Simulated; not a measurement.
# Al(100) / 3 layers LiH / Al(100): current against voltage, part 2 of 2

How much leaks through the barrier in Al(100) / 3 layers LiH / Al(100)?

unnamed code; plane-wave DFT, PBE+D3(BJ), PAW files; relaxation of a short slab with its lowest layers held (the session's first sound run).

So far. Step 2 (Relaxing the junction's middle): The largest force component on a free atom ends at 0.019 eV/Å, under the tolerance of 0.03, after 9 steps.

## (3) Under bias

 

This step: plane-wave DFT, PBE, PAW files; density and current solved under bias between two reservoirs (Landauer), middle relaxed in a short slab, bulk layers laid on.

System of this step: Al(100) / 3 layers LiH / Al(100). The cell holds 31 atoms: 25 Al, 3 H and 3 Li. Cell: a = 2.862 Å, b = 2.862 Å, c = 69.146 Å, α = 90.0°, β = 90.0°, γ = 90.0°. It derives from LiH and Al. Regions: left lead, 13 atoms (13 Al); barrier, 6 atoms (3 H and 3 Li); right lead, 12 atoms (12 Al). Vacuum lies along c.

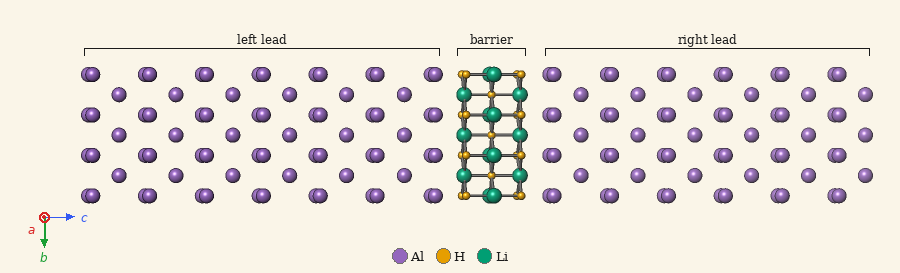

The cell of this step (aluminium purple, hydrogen orange, lithium teal). 1×3×1 cells are drawn. Some periodic images of atoms are drawn too.

Contents of input.yaml:

```yaml
crystal:
  lattice:
    - [2.862347037, 0.0, 0.0]
    - [0.0, 2.862347037, 0.0]
    - [0.0, 0.0, 69.1461553987]
  atoms:
    - { symbol: Al, position: [0.0, 0.0, 0.1012348403] }
    - { symbol: Al, position: [0.5, 0.5, 0.1305059544] }
    - { symbol: Al, position: [0.0, 0.0, 0.1597770684] }
    - { symbol: Al, position: [0.5, 0.5, 0.1890481824] }
    - { symbol: Al, position: [0.0, 0.0, 0.2183192965] }
    - { symbol: Al, position: [0.5, 0.5, 0.2475904105] }
    - { symbol: Al, position: [0.0, 0.0, 0.2768615245] }
    - { symbol: Al, position: [0.5, 0.5, 0.3061326386] }
    - { symbol: Al, position: [0.0, 0.0, 0.3354037526] }
    - { symbol: Al, position: [0.5, 0.5, 0.3646748667] }
    - { symbol: Al, position: [0.0, 0.0, 0.3939459807] }
    - { symbol: Al, position: [0.5, 0.5, 0.4241327042] }
    - { symbol: Al, position: [0.0, 0.0, 0.4539287164] }
    - { symbol: H, position: [0.0, 0.0, 0.4856199675] }
    - { symbol: Li, position: [0.5, 0.5, 0.4856372806] }
    - { symbol: H, position: [0.5, 0.5, 0.5139559928] }
    - { symbol: Li, position: [0.0, 0.0, 0.5143737826] }
    - { symbol: H, position: [0.0, 0.0, 0.5423489335] }
    - { symbol: Li, position: [0.5, 0.5, 0.5432164501] }
    - { symbol: Al, position: [0.0, 0.0, 0.5760138773] }
    - { symbol: Al, position: [0.5, 0.5, 0.6060540193] }
    - { symbol: Al, position: [0.0, 0.0, 0.6353251333] }
    - { symbol: Al, position: [0.5, 0.5, 0.6645962474] }
    - { symbol: Al, position: [0.0, 0.0, 0.6938673614] }
    - { symbol: Al, position: [0.5, 0.5, 0.7231384755] }
    - { symbol: Al, position: [0.0, 0.0, 0.7524095895] }
    - { symbol: Al, position: [0.5, 0.5, 0.7816807035] }
    - { symbol: Al, position: [0.0, 0.0, 0.8109518176] }
    - { symbol: Al, position: [0.5, 0.5, 0.8402229316] }
    - { symbol: Al, position: [0.0, 0.0, 0.8694940456] }
    - { symbol: Al, position: [0.5, 0.5, 0.8987651597] }
kpoints:
  mp_grid: { grid: [7, 7, 1] }
hamiltonian:
  xc: pbe
scf:
  occupations: { method: fermi_dirac, width: 0.1 }
  max_iter: 80
output:
  current_voltage:
    leads: [[4, 6], [25, 27]]
    bias: [0.25, 0.5, 1.0]
    kmesh: [18, 18]
    de: 0.036
    electrode_ends: [12, 19]
  write_potential: true
  write_density: true
  volumetric_format: npy
  elf: true
```

The run is started by

```bash
$ dft run input.yaml --threads 8 --pin off --max-ram 14336MiB --backend cpu --events-out ev --progress --plain --runs-dir out
```

Numbers of over 12 decimals in the logs are rounded to 6 here.

The program printed:

```text
[...]
Crystal: 31 atoms, lattice volume = 566.517 Å³
Basis set: ecut = 420 eV, 11067 PW (Γ)
Bands: 75, of which v1, the nominal top of the filled ones, is band 44 counted from 1 (43 counted from 0)
Symmetry: 8 space group operations
[...]
k-points: 10 of 49
[...]
SCF iter   1: F=—  HF=-14100.273785 eV  |F-HF|=—  |Δ(HF+E_count)|=         —  Δρ=2.71e-3  dr2=5.14e0  ethr=1.77e-3  ⟨swp⟩=12.1  Hψ=4883  notcnv=0  defer=46
[...]
SCF iter   7: F=-14100.209666 eV  HF=-14100.209666 eV  |F-HF|=1.10e-8  |Δ(HF+E_count)|=   3.07e-8  Δρ=1.11e-6  dr2=2.47e-8  ethr=1.15e-10  ⟨swp⟩=23.2  Hψ=3855  notcnv=0
SCF 1 converged in 7 iterations: F = -14100.209666 eV  dr2 = 2.47e-8
[...]
bias +0 V, iteration  1: dr2 4.10e-2 eV, mean Fermi level 5.2846 eV
bias +0 V, iteration  2: dr2 6.04e-4 eV, mean Fermi level 5.2803 eV
bias +0 V, iteration  3: dr2 7.84e-5 eV, mean Fermi level 5.2797 eV
bias +0 V, iteration  4: dr2 3.72e-6 eV, mean Fermi level 5.2796 eV
bias +0 V, iteration  5: dr2 2.22e-7 eV, mean Fermi level 5.2794 eV
bias +0 V, iteration  6: dr2 6.30e-9 eV, mean Fermi level 5.2794 eV
bias +0.25 V, iteration  1: dr2 2.70e1 eV, mean Fermi level 5.2717 eV
bias +0.25 V, iteration  2: dr2 1.48e0 eV, mean Fermi level 5.2754 eV
bias +0.25 V, iteration  3: dr2 3.87e-3 eV, mean Fermi level 5.2758 eV
bias +0.25 V, iteration  4: dr2 3.77e-5 eV, mean Fermi level 5.2754 eV
bias +0.25 V, iteration  5: dr2 3.50e-6 eV, mean Fermi level 5.2755 eV
bias +0.25 V, iteration  6: dr2 4.59e-7 eV, mean Fermi level 5.2755 eV
bias +0.25 V, iteration  7: dr2 5.56e-8 eV, mean Fermi level 5.2755 eV
bias +0.5 V, iteration  1: dr2 9.57e-4 eV, mean Fermi level 5.2711 eV
bias +0.5 V, iteration  2: dr2 6.71e-5 eV, mean Fermi level 5.2716 eV
bias +0.5 V, iteration  3: dr2 1.51e-6 eV, mean Fermi level 5.2717 eV
bias +0.5 V, iteration  4: dr2 9.54e-8 eV, mean Fermi level 5.2717 eV
bias +1 V, iteration  1: dr2 2.76e-2 eV, mean Fermi level 5.2661 eV
bias +1 V, iteration  2: dr2 3.03e-3 eV, mean Fermi level 5.2676 eV
bias +1 V, iteration  3: dr2 3.29e-5 eV, mean Fermi level 5.2681 eV
bias +1 V, iteration  4: dr2 8.99e-7 eV, mean Fermi level 5.2682 eV
bias +1 V, iteration  5: dr2 1.46e-7 eV, mean Fermi level 5.2682 eV
bias +1 V, iteration  6: dr2 6.33e-9 eV, mean Fermi level 5.2682 eV
transmission: 221 of 2145 steps passed
transmission: 429 of 2145 steps passed
[...]
transmission: 2145 of 2145 steps passed
[...]
SCF converged after 7 iterations
Free energy (F): -14100.209666 eV
[...]
Internal energy: -14099.905827 eV  (E = F + TS)
E sigma→0 (E₀):  -14100.057747 eV
Entropy (-TS):   -0.303839 eV (-9.801 meV/atom)
Fermi energy:    5.289980 eV
[...]
--- Band table (eV; the first three rows and the last of 10) ---
  k-point 0: bands = [... 40 lower, 8.6425, 9.0891, 9.6034, 9.7940, 10.5413, 10.5516, 10.6256, 10.6898, ... 27 higher]
  k-point 1: bands = [... 40 lower, 7.0952, 7.1895, 7.2731, 7.5444, 7.6019, 7.6973, 7.8316, 8.0099, ... 27 higher]
  k-point 2: bands = [... 40 lower, 4.3129, 4.4608, 4.5441, 4.8263, 5.0840, 5.4080, 5.7620, 6.0183, ... 27 higher]
  k-point 9: bands = [... 40 lower, 4.4659, 4.6581, 4.6996, 4.7353, 5.0822, 5.1491, 5.1856, 5.3534, ... 27 higher]
--- Current–voltage curve ---
  leads      : [4, 6] from 7.00 to 27.24 and [25, 27] from 41.91 to 62.15 Å, reservoirs outside 19.88 and 49.27
  electrodes : end at 31.39 and 39.83 Å
  density    : 123 bands, filled at a thermal energy of 1.000e-1 eV; current at 300 K
  bias (V)   current (A)   every other point   every other energy   edges, levels   drop (V)   electrons moved   misfit (meV)   iterations
        +0      0.0000e0            0.0000e0             0.0000e0        0.0000e0     +0.000            0.00e0           17.0   6
     +0.25     8.0946e-7           7.2776e-7            8.0926e-7      3.1617e-11     +0.238           2.83e-3           18.9   7
      +0.5     1.6403e-6           1.7533e-6            1.6379e-6      7.4677e-10     +0.475           5.56e-3           21.8   4
        +1     3.4931e-6           3.2881e-6            3.4898e-6      3.3290e-10     +0.963           1.12e-2           23.4   6
  At 0 V the conductance is 3.1900e-6 S, 3.8935e13 S/m².
```

Run time: 3.9 min. Hardware: 8 threads of Arm Neoverse V2, shared host; peak memory 3 GiB; 25 min of CPU time.

This step gave:

```yaml
free_energy: -14100.2097 eV
energy_at_zero_smearing: -14100.0577 eV
fermi_energy: 5.290 eV
conductance_at_0_v: 3.89e13 S/m²
conductance_at_0_v_per_cell: 0.04117 G₀
current_at_0p25_v: 8.09e-7 A
voltage_drop_at_0p25_v: 0.2379 V
current_at_0p5_v: 1.64e-6 A
voltage_drop_at_0p5_v: 0.4751 V
current_at_1_v: 3.49e-6 A
voltage_drop_at_1_v: 0.9634 V
cell_area: 8.193 Å²
i_v_at_the_lowest_positive_bias_per_cell: 0.04179 G₀
```

Cell area 8.193 Å². Table of current through one cell, I by bias:

```tsv
bias (V)	current through one cell, I (μA)
0.000	0
0.250	0.809
0.500	1.64
1.000	3.49
```

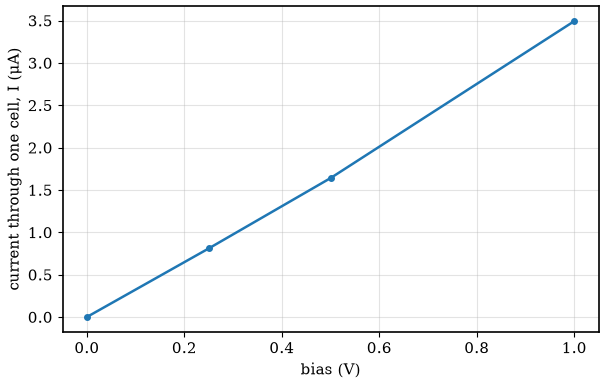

Current through one cell, I, plotted against bias.

Curves for up to five of the biases; the window between the two Fermi levels is ±V/2. Table of transmission per spin, zone mean by energy, zero at the mean Fermi level; read off at these points:

```tsv
energy (eV)	0 V	0.25 V	0.5 V	1 V
-0.60	-	-	-	0.0342
-0.40	-	-	0.0424	0.0407
-0.36	-	0.0369	0.0513	0.0420
-0.20	0.0483	0.0373	0.0419	0.0477
-0.14	0.0513	0.0438	0.0424	0.0536
-0.04	0.0395	0.0456	0.0404	0.0413
0.00	0.0402	0.0402	0.0387	0.0444
0.07	0.0576	0.0401	0.0437	0.0427
0.14	0.0480	0.0449	0.0408	0.0649
0.20	0.0583	0.0487	0.0420	0.0532
0.29	-	0.0566	0.0452	0.0490
0.40	-	-	0.0662	0.0446
0.60	-	-	-	0.0592
```

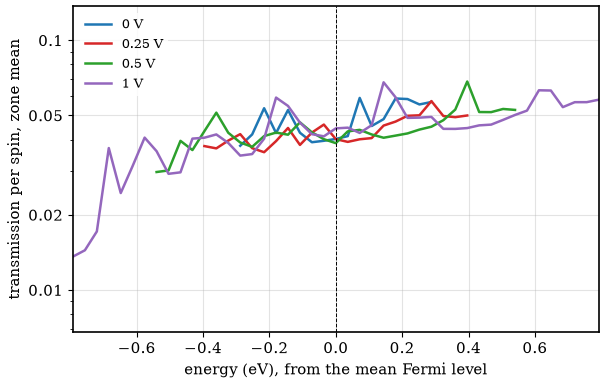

Transmission per spin, zone mean against energy.

Table of open channels of the leads at 0 V, zone mean by energy, zero at the Fermi level:

```tsv
energy (eV)	channels left	channels right
-0.288	1.53	1.53
-0.252	1.53	1.53
-0.216	1.56	1.56
-0.180	1.55	1.55
-0.144	1.55	1.58
-0.108	1.58	1.58
-0.072	1.56	1.56
-0.036	1.68	1.68
0.000	1.71	1.71
0.036	1.73	1.73
0.072	1.71	1.69
0.108	1.71	1.71
0.144	1.69	1.71
0.180	1.68	1.68
0.216	1.70	1.75
0.252	1.77	1.77
0.288	1.80	1.80
```

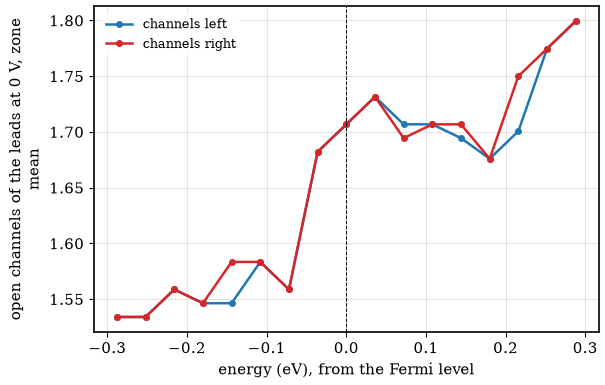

Open channels of the leads at 0 V, zone mean against energy.

The Hartree potential energy less that at 0 V, planar mean by z:

```tsv
z (Å)	0.25 V (eV)	0.5 V (eV)	1 V (eV)
5	0.109	0.218	0.438
10	0.120	0.240	0.486
15	0.119	0.237	0.479
20	0.117	0.234	0.474
25	0.116	0.233	0.471
30	0.117	0.233	0.466
35	0.0186	0.0374	0.0690
40	-0.125	-0.248	-0.496
45	-0.123	-0.244	-0.496
50	-0.121	-0.240	-0.485
55	-0.129	-0.256	-0.508
60	-0.128	-0.256	-0.505
65	-0.0993	-0.204	-0.421
```

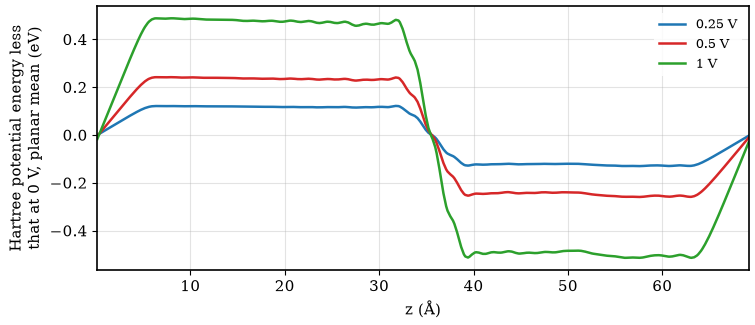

Hartree potential energy less that at 0 V, planar mean, plotted against z.

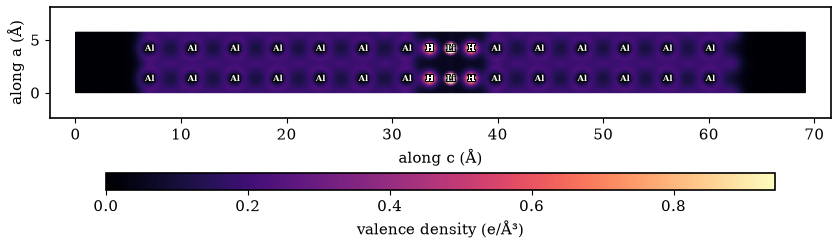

Valence density in the ca plane at fractional y = 0.000, with atoms of Al and H and Li within 0.2 Å of it. It is the smooth field of the valence electrons, not physical close to the nuclei. The map starts off the cell's origin, so that atoms lie inside it.

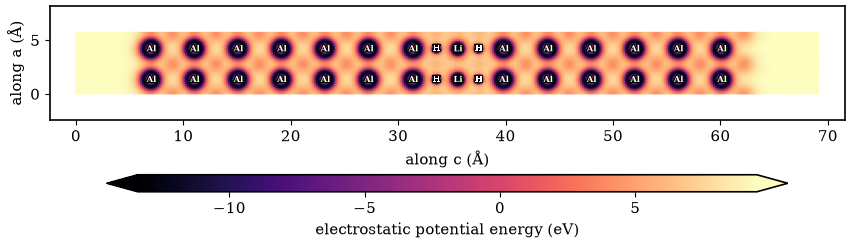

Electrostatic potential energy in the ca plane at fractional y = 0.000, with atoms of Al and H and Li within 0.2 Å of it. With pseudopotentials it is smooth inside the atoms' cores, unlike the true potential. The map starts off the cell's origin, so that atoms lie inside it.

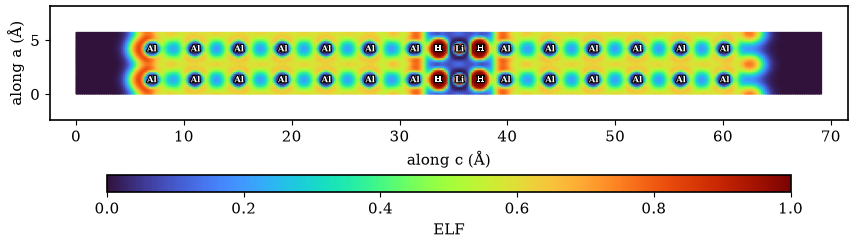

ELF in the ca plane at fractional y = 0.000, with atoms of Al and H and Li within 0.2 Å of it. It is the smooth field of the valence electrons, not physical close to the nuclei. The map starts off the cell's origin, so that atoms lie inside it.

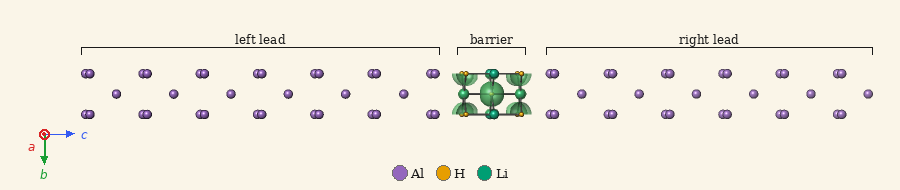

Surface of ELF = 0.85.

The biased cycles converged, and the potential of a lead differs from one period to the next by at most 23 meV, within some hundredths of an eV as wanted.

By hand: at 1 V the transmission averages 0.0452 per spin between −V/2 and V/2, so I ≈ G0 T V = 7.748×10⁻⁵ S × 0.0452 × 1 V = 3.5e-6 A, against 3.5e-6 A from the program's sum.

## (4) Differences of the sweep

t

This step: plane-wave DFT, PBE, PAW files; density and current solved under bias between two reservoirs (Landauer), differences of the sweep.

The dI/dV by differences by bias:

```tsv
bias (V)	dI/dV by differences (G0 a cell)
0.125	0.0418
0.375	0.0429
0.750	0.0478
```

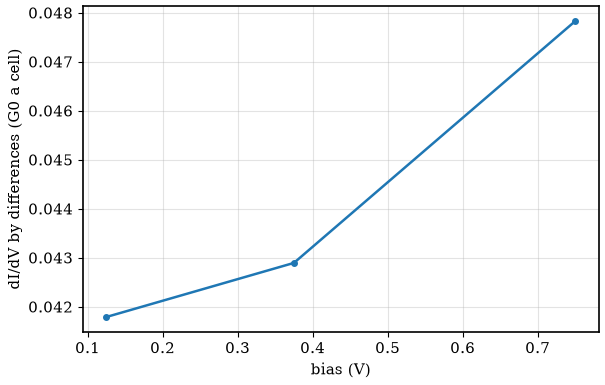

dI/dV by differences against bias.

## (5) Outcome

- conductance at 0 V: 3.9e13 S/m²
- current density at 0.25 V: 9.88e12 A/m²
- current density at 0.5 V: 2.00e13 A/m²
- current density at 1 V: 4.26e13 A/m²
- voltage drop at 1 V: 0.963 V

What this shows: The junction passes 4.3e13 A/m² at 1 V and has a conductance of 3.9e13 S/m² at 0 V. With 0.041 G0 per surface cell the junction is in the tunnelling regime. 96.3 % of the bias falls between the cuts in the two leads at 1 V, the rest at the reservoirs. I/V changes by a factor of 1.1 from 0.25 to 1 V: the curve is close to ohmic. On every other k-point the current differs by up to 10 % (at 0.25 V), so the mesh isn't converged. A semilocal functional makes the barrier's gap too small, which is expected to leave the current too high. The LiH is strained by -0.86 % in plane.

[Logs are printed without paths, hosts, clocks, repeated set-up lines and the standing remarks that a program may print on its own settings, such as how far it seeks lower states.]

[Hosts, paths, dates, database ids (printed as entryN), source tags and the programs' standing remarks are cut or masked in the printed files.]
